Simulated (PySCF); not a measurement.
# UB2PLYP/STO-3G run of CH3O (SMILES C[O])

What is the vertical ionisation energy of CH3O at UB2PLYP/STO-3G? The job is set up through a Python script.

Program for the calculation: PySCF 2.14.0.

12 further runs of the same task are left out: 5 that didn't finish, 7 set aside as unsound or not needed.

## (1) The structure to begin with

CH3O has 5 atoms, charge 0, and is taken as a doublet. As SMILES, `C[O]`. Geometry: relaxed at PBE0-D4/def2-TZVP.

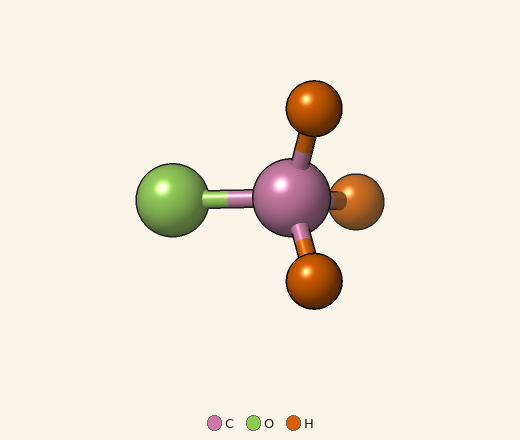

The structure, seen from a chosen angle (carbon pink, oxygen green, hydrogen orange).

## (2) The energy at UB2PLYP/STO-3G

run.py

```python
from pyscf import gto, dft, mp

system = gto.M(
    atom='''
C     -0.000567     0.098077     0.026078
O      1.854010    -1.593606    -0.479990
H     -1.792783    -0.960359    -0.204279
H     -0.078613     1.671463    -1.329989
H      0.017952     0.784614     1.988181
''',
    unit='bohr',
    spin=1,
    verbose=3,
    max_memory=1860,
    basis='sto-3g',
)

mf = dft.UKS(system, xc='0.53*HF + 0.47*B88, 0.73*LYP')
mf.conv_tol = 1e-10
mf.grids.level = 5
mf.kernel()
if not mf.converged:
    mf = mf.newton().run(mf.mo_coeff, mf.mo_occ)

pt = mp.MP2(mf, frozen=2).run()
e_tot = mf.e_tot + 0.27 * pt.e_corr
print('PT2 part  %.8f' % (0.27 * pt.e_corr))
print(f'total energy: {e_tot:.8f} hartree')
```

On the command line:

```sh
$ OMP_NUM_THREADS=1 python run.py
```

The program printed:

```text
converged SCF energy = -113.337566419447  <S^2> = 0.75263977  2S+1 = 2.002638
E(UMP2) = -113.422904314893  E_corr = -0.0853378954455391
E(SCS-UMP2) = -113.432276129831  E_corr = -0.0947097103836176
PT2 part  -0.02304123
total energy: -113.36060765 hartree
```

Run time: 2.7 s. Hardware: 1 thread of Arm Neoverse V2, shared host; peak memory 0.18 GiB.

## (3) The singlet cation at the same level

input.py

```python
from pyscf import gto, dft, mp

molecule = gto.M(
    atom='''
C   -0.000300   0.051900   0.013800
O    0.981100  -0.843300  -0.254000
H   -0.948700  -0.508200  -0.108100
H   -0.041600   0.884500  -0.703800
H    0.009500   0.415200   1.052100
''',
    basis='sto-3g',
    charge=1,
    verbose=3,
    max_memory=1860,
)

mf = dft.RKS(molecule)
mf.xc = '0.53*HF + 0.47*B88, 0.73*LYP'
mf.conv_tol = 1e-10
mf.grids.level = 5
mf.kernel()
if not mf.converged:
    mf = mf.newton().run(mf.mo_coeff, mf.mo_occ)

pt = mp.MP2(mf, frozen=2).run()
e_tot = mf.e_tot + 0.27 * pt.e_corr
print('PT2 part  %.8f' % (0.27 * pt.e_corr))
print('Final energy', e_tot)
```

On the command line:

```sh
$ OMP_NUM_THREADS=1 python input.py
```

The program printed:

```text
converged SCF energy = -112.943261875328
E(RMP2) = -113.077541341783  E_corr = -0.134279466455429
E(SCS-RMP2) = -113.086975256256  E_corr = -0.143713380928467
PT2 part  -0.03625546
Final energy -112.97951733127063
```

Wall time 1.9 s (1 thread of Arm Neoverse V2, shared host); peak memory 0.17 GiB.

## (4) Results

Level: UB2PLYP/STO-3G, 2 core orbitals frozen.

```
                                                              quantity          value
                                            doublet CH3O: total energy  -113.36061 Eh
                                doublet CH3O: dipole moment (SCF part)         1.25 D
doublet CH3O: HOMO energy (SCF part's orbitals) (highest over α and β)       -5.94 eV
 doublet CH3O: LUMO energy (SCF part's orbitals) (lowest over α and β)        3.94 eV
                                                    doublet CH3O: ⟨S²⟩          0.753
                                          singlet cation: total energy  -112.97952 Eh
                     singlet cation: HOMO energy (SCF part's orbitals)      -18.99 eV
                     singlet cation: LUMO energy (SCF part's orbitals)      -12.38 eV
                   singlet cation: HOMO–LUMO gap (SCF part's orbitals)        6.61 eV
                    vertical ionisation energy (to the singlet cation)      10.370 eV
```

In words: Removing an electron at fixed nuclei costs 10.37 eV (1001 kJ/mol). Only the singlet of the ionised species was computed; a triplet could lie lower. In a minimal basis such a difference can be off by several eV, whatever the method. Mulliken charges (singlet cation) run from -0.12 on C1 to +0.33 on O2; they depend strongly on the basis.
